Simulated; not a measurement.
Consider CB₂ClF.

The calculation's input:

```
crystal:
  periodic: [false, false, false]
  atoms:
    - {symbol: C, position_ang: [0.000000, 0.000000, -0.079558]}
    - {symbol: B, position_ang: [0.000000, 0.000000, 1.279553]}
    - {symbol: B, position_ang: [0.000000, 0.000000, -1.442384]}
    - {symbol: Cl, position_ang: [0.000000, 0.000000, 2.967276]}
    - {symbol: F, position_ang: [0.000000, 0.000000, -2.724887]}
basis:
  gaussian:
    orbitals: def2-TZVPD
hamiltonian:
  xc: pbe0
output:
  forces: true
  orbitals: {seedname: orbitals}
```

Command:

```sh
dft run input.yaml --threads 1 --pin off --max-ram 2610MiB --events-out events.jsonl --progress --plain --runs-dir runs
```

Geometry: PBE0-D3(BJ)/def2-SVP.

These are results of an electronic-structure code, isolated molecule in a Gaussian basis; Kohn-Sham density functional theory, functional PBE0, not measurements.

Predict the electron density and electron localisation function between the atoms.

B–F (1.28 Å): the density is about 2.4 e/Å³ at the midpoint; the ELF peaks at about 0.85 between the atoms; a polar covalent bond.
C–B (1.36 Å): the density is about 1.9 e/Å³ at the midpoint; the ELF peaks at about 0.90 between the atoms; localised, covalent bonding.
B–Cl (1.69 Å): ρ is about 1.5 e/Å³ halfway; the ELF peaks at about 0.90 between the atoms (a short, strongly polar bond).

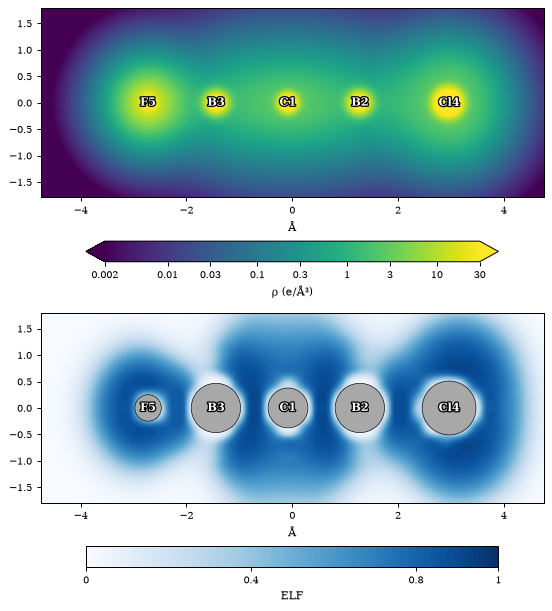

Computed electron density and electron localisation function on a plane that holds the molecular axis, in this order. Grey discs cover the atomic cores in the ELF map. 

The run behind this (5 atoms in its input) needed 4.2 s of wall time on one thread of Intel Xeon 6975P-C (Granite Rapids). The host was shared, so the time is rough. The program was a development build.
